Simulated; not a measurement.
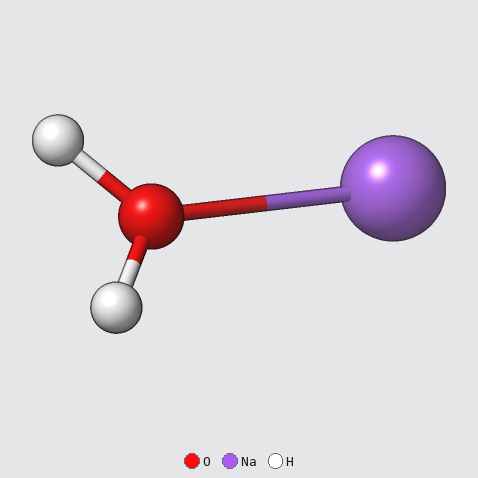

Charge +1, singlet. The geometry was computed by an optimisation with PBE0-D4/def2-TZVP. No frequency run is at hand to confirm it as a minimum. Method: RKS PBE0-D4/def2-TZVPP.

> Estimate the HOMO–LUMO gap.

9.27 eV.

> What is the HOMO energy (Kohn–Sham orbital)?

−14.90 eV.

Cost: the PBE0-D4/def2-TZVPP run behind this (4 atoms in its input) took 0.6 s of wall time on 2 threads of Arm Neoverse V2. The host was shared, and the program was a development build.
